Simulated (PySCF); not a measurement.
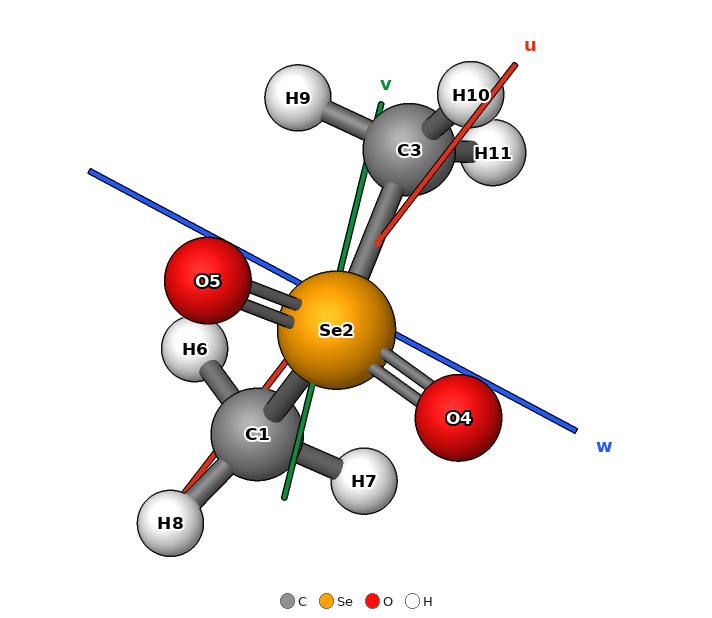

The lines u, v and w are the principal axes of the static dipole polarisability. Geometry: a distorted geometry made from a computed GFN2-xTB structure, not a minimum. Computed with CAM-B3LYP/def2-SVPD (PySCF 2.14.0).

### Along which axis is the molecule most polarisable, and along which least?

Most along u, least along w.

### Give the three principal values.

u 65.6, v 61.9, w 56.4 bohr³; mean 61.3, anisotropy 8.0 bohr³.

Timing: the TDDFT CAM-B3LYP/def2-SVPD run behind this (11 atoms in its input) needed 19 s on one thread (processor not recorded).
